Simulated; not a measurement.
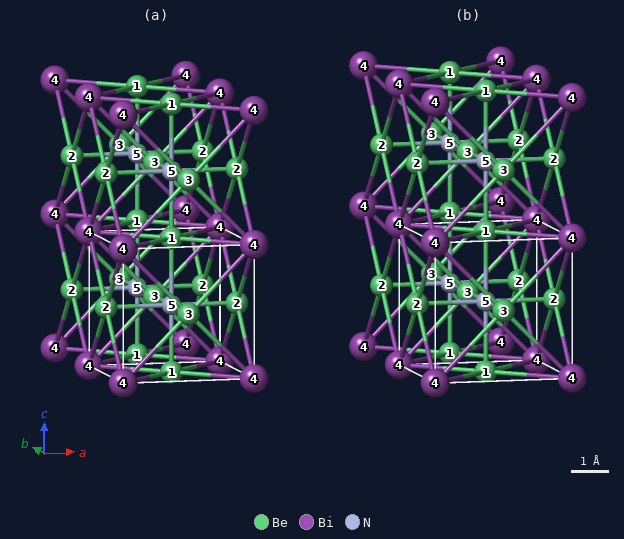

The structure of a crystal of Be$_{3}$BiN (a generated structure, set up in Pm-3m) (coarse preliminary run) before (left) and after (right) a relaxation, at one scale.

The picture is a ball-and-stick view of the cell of the calculation, repeated 1 × 2 × 2 with one cell outlined, seen slightly off an axis.

Level of theory: DFT PBE, scalar-relativistic, plane waves, PAW. Set-up: plane-wave cutoff 420 eV; k-point mesh 6 × 6 × 6; occupations gaussian; smearing width 0.1 eV; no spin polarisation; cell and atoms relaxed; force threshold 0.05 eV/Å; at most 80 steps.

What changed between the two?

After 3 accepted moves (5 points after the start) the energy has fallen by 87.6 meV per atom. All forces vanish by symmetry, so only the cell relaxes. Pressure: 21.18 GPa at the start and 0.02 GPa at the end. The SCF was repeated twice at an unchanged geometry on a basis and grid sized afresh for the cell, which shifted the energy by 3.1 meV per atom at most. No atom moves by more than 0.005 Å relative to the cell. The drawn cell changes as follows: a = b = c 3.688 → 3.862 Å (+4.7 %); the volume changes by +14.8 %. Near-neighbour distances that change, for instance: Be1–Bi4 2.608 → 2.731 Å, Be1–N5 1.844 → 1.931 Å. The space group stays Pm-3m (No. 221). The run took about 10 core-seconds on a shared host.
